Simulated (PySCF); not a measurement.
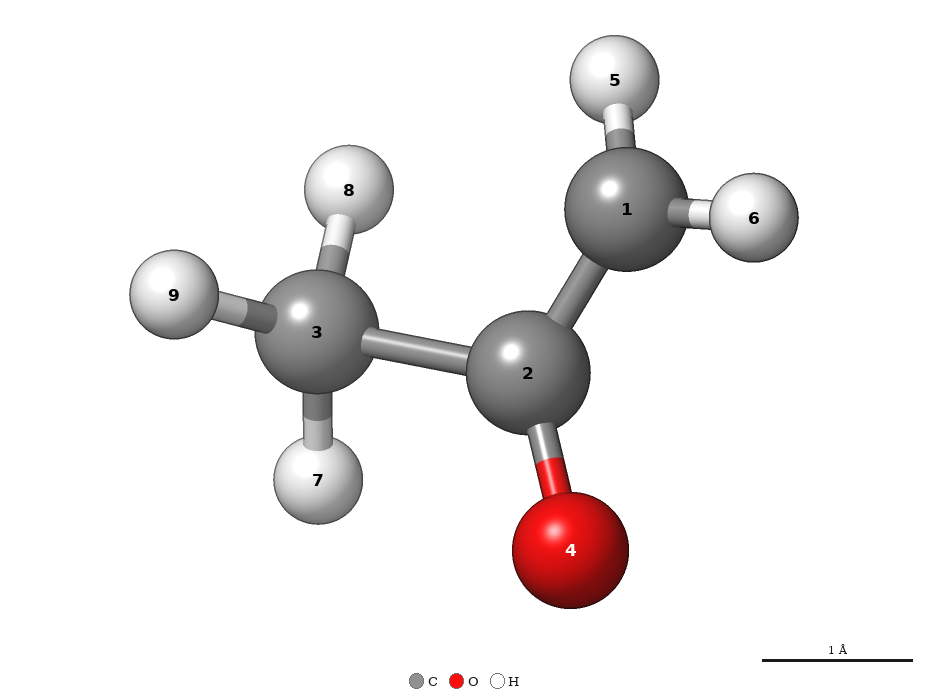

Orthographic view with a scale bar. The species has charge −1 and is a spin singlet. Geometry: a distorted geometry made from a computed GFN2-xTB structure, not a minimum.

Give an XYZ file in the frame of the picture: x to the right, y up, z towards the viewer, origin at the mean of the atomic positions.

```xyz
9
C3H5O
C    1.03   0.62   0.52
C    0.37  -0.47   0.33
C   -1.04  -0.19  -0.48
O    0.66  -1.65   0.76
H    0.95   1.49  -0.18
H    1.88   0.57   1.12
H   -1.03  -1.18  -1.08
H   -0.82   0.76  -1.18
H   -1.99   0.06   0.19
```

Timing: the PBE0/pcSseg-1 NMR shielding run behind this (9 atoms in its input) took 4.9 s on one thread (processor not recorded).
